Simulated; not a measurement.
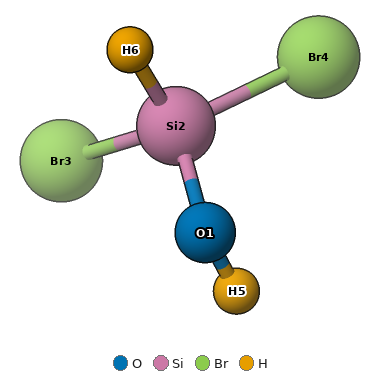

The system is Br₂H₂OSi (SMILES O[SiH](Br)Br) with the probe Na+; the picture shows it without the atoms that are moved over the map. The probe is moved over the plane through the molecule's long axis and the normal of its main plane. The first coordinate is: x of the probe's Na atom; the second: z of the probe's Na atom. Nothing is relaxed (molecule and probe rigid). The grid has 13 × 15 points; 98 points were computed and 48 follow by symmetry. At 49 points there is no value (left out of the scan, as a rule where atoms come close). Energies: kJ/mol, counted from molecule and probe far apart, each relaxed in its own basis (no counterpoise correction). Energies and slopes of some neighbouring points disagree (a jump in structure or state, or too coarse a mesh). All numbers below come from RKS PBE0-D4/def2-SVP.

Range: x of the probe's Na atom from −4.8 to 4.8 Å; z of the probe's Na atom from −5.6 to 5.6 Å.

Q: Predict the map.

A: The lowest grid point is at x of the probe's Na atom = −4.0 Å, z of the probe's Na atom = 1.6 Å [nearest 1 Br at 2.96 Å], −56.0 kJ/mol from molecule and probe far apart, each relaxed in its own basis (no counterpoise correction). The highest grid point, x of the probe's Na atom = −1.6 Å, z of the probe's Na atom = 2.4 Å [nearest 1 H at 1.71 Å], lies 91.5 kJ/mol above the lowest.

```csv
"z of the probe's Na atom ↓, x of the probe's Na atom →",−4.8,−4.0,−3.2,−2.4,−1.6,−0.8,0.0,0.8,1.6,2.4,3.2,4.0,4.8
5.6,−4.6,−5.6,−6.6,−7.6,−8.6,−9.5,−9.8,−9.5,−8.6,−7.6,−6.6,−5.6,−4.6
4.8,−7.3,−9.6,−12.0,−14.6,−17.2,−19.5,−20.4,−19.5,−17.2,−14.6,−12.0,−9.6,−7.3
4.0,−12.2,−17.2,−22.6,−27.7,−32.1,−26.5,−23.3,−26.5,−32.1,−27.7,−22.6,−17.2,−12.2
3.2,−20.3,−29.8,−39.5,−44.1,−30.8,–,–,–,−30.8,−44.1,−39.5,−29.8,−20.3
2.4,−31.2,−46.5,−52.3,−43.5,35.4,–,–,–,35.4,−43.5,−52.3,−46.5,−31.2
1.6,−42.7,−56.0,−27.1,–,–,–,–,–,–,–,−27.1,−56.0,−42.7
0.8,−48.4,−48.1,–,–,–,–,–,–,–,–,–,−48.1,−48.4
0.0,−48.7,−26.4,–,–,–,–,–,–,–,–,–,−26.4,−48.7
−0.8,−45.2,−36.3,–,–,–,–,–,–,–,–,–,−36.3,−45.2
−1.6,−38.7,−49.0,–,–,–,–,–,–,–,–,–,−49.0,−38.7
−2.4,−27.2,−40.4,−46.1,−29.0,−6.9,−2.1,1.6,−2.1,−6.9,−29.0,−46.1,−40.4,−27.2
−3.2,−16.0,−25.2,−34.0,−34.9,−29.7,−22.5,−19.6,−22.5,−29.7,−34.9,−34.0,−25.2,−16.0
−4.0,−7.6,−11.8,−15.8,−17.5,−15.7,−12.0,−10.1,−12.0,−15.7,−17.5,−15.8,−11.8,−7.6
−4.8,−2.5,−3.7,−4.7,−4.6,−3.1,−1.0,−0.1,−1.0,−3.1,−4.6,−4.7,−3.7,−2.5
−5.6,0.2,0.3,0.6,1.4,2.6,3.8,4.3,3.8,2.6,1.4,0.6,0.3,0.2
```

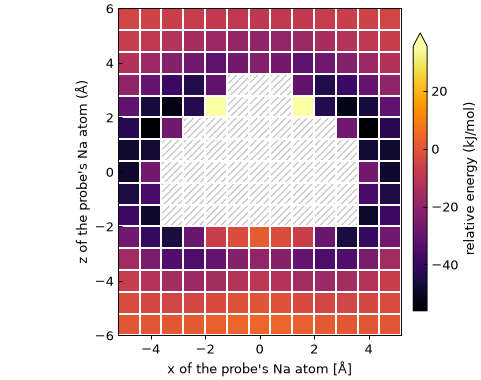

In the figure: one coloured cell a grid point, one colour for all values above the top of the scale, hatched blanks where no value was computed.

Each point was launched as `dft run input.yaml --threads 1 --pin off --max-ram 2560MiB --backend cpu --events-out ev --progress --plain --runs-dir out`. Time for the 98 points that were run: 26 min on 1 thread of Arm Neoverse N1 (shared host).
